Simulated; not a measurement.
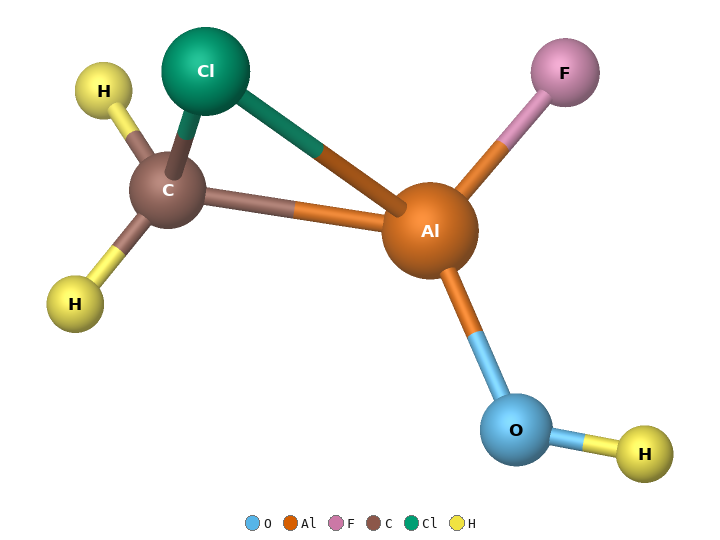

The picture shows the input geometry.

Input:

```yaml
crystal:
  periodic: [false, false, false]
  atoms:
    - {symbol: O, position_ang: [-0.961317, 1.048041, 1.345827]}
    - {symbol: Al, position_ang: [0.147162, -0.036648, 0.689090]}
    - {symbol: F, position_ang: [1.393180, -0.630913, 1.589293]}
    - {symbol: C, position_ang: [-0.076233, -0.630920, -1.134409]}
    - {symbol: Cl, position_ang: [1.082669, 0.720472, -1.609424]}
    - {symbol: H, position_ang: [-0.861850, 1.466561, 2.198542]}
    - {symbol: H, position_ang: [0.376397, -1.557995, -1.475721]}
    - {symbol: H, position_ang: [-1.007807, -0.435699, -1.659100]}
basis:
  gaussian: {orbitals: def2-SVP}
hamiltonian: {xc: {name: r2SCAN}, dispersion: d4}
md: {timestep: 1 fs, n_steps: 30, ensemble: nve, temperature: 1000, initial_velocities: maxwell_boltzmann, seed: 333}
```

Command:

```sh
dft run in.yaml --threads 2 --pin off --events-out ev --progress --plain --max-ram 4352MiB
```

What the program printed (its end):

```
mean field -24957.71217243 eV, -917.1790053918 hartree, gradient 2.3e-5 eV, S^2 0.000000; 1 other end points of the search recorded, 0 dependent functions left out
the calculation of the forces begins
reference -24957.71218360 eV, -917.1790058023 hartree; 28, 28 occupied and 65, 65 virtual orbitals, 1011 factors
md step    30: t =    30.00 fs  T =   441.9 K  F+E_penalty+E_count = -24957.75061260 eV  E_kin = 0.342742 eV  conserved = -24957.40787043 eV  (30 SCF iters, 3 dispersion substeps)
Total energy: -24957.75062377 eV, -917.1804184527 hartree
Atom 0 at    -1.024974     0.953125     1.507386 Å, force    -0.065856     0.260609    -0.263019 eV/Å
Atom 1 at     0.144044     0.007554     0.753669 Å, force    -0.011797    -0.657493    -0.652032 eV/Å
Atom 2 at     1.342965    -0.678419     1.694491 Å, force     0.000283     0.160830    -0.264735 eV/Å
Atom 3 at    -0.066483    -0.596832    -1.138521 Å, force     2.646975     3.018871     3.660907 eV/Å
Atom 4 at     1.136710     0.733811    -1.787182 Å, force    -0.237129    -0.477176     0.416434 eV/Å
Atom 5 at    -0.904699     1.708256     2.080621 Å, force    -0.047659     0.099757     0.246662 eV/Å
Atom 6 at     0.339772    -1.503114    -1.349296 Å, force     1.477889    -3.096507    -1.029696 eV/Å
Atom 7 at    -0.904801    -0.388837    -1.642729 Å, force    -3.762707     0.691109    -2.114522 eV/Å
Dipole moment:    -0.255923     0.083508    -0.020981 e Å
```

The run converged.

Run time: the run behind this (8 atoms in its input) took 90 s on 2 threads of Arm Neoverse V2. The host was shared with other jobs. The program was a development build.
